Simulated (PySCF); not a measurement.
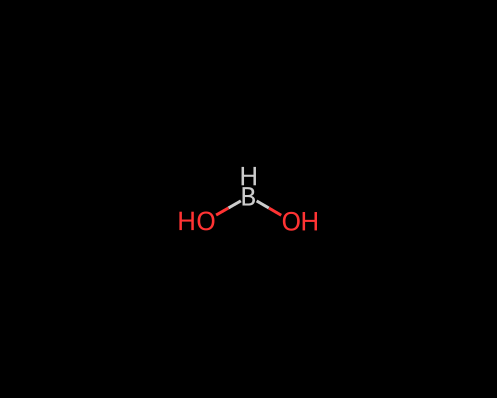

Computed geometry: PBE0-D3(BJ)/def2-SVP optimisation. No frequency run is at hand to confirm it as a minimum. Level of theory: PBE0-D3(BJ)/def2-SVP, gas phase (PySCF 2.14.0).

Question: Estimate the rotational constants.

Answer: 59.085, 10.252, 8.736 GHz.

Cost: the PBE0-D3(BJ)/def2-SVP geometry optimisation behind this (6 atoms in its input) took 3.5 s of wall time on one thread of Arm Neoverse V2, with a peak memory of 0.28 GiB. The host was shared, so the time is rough.
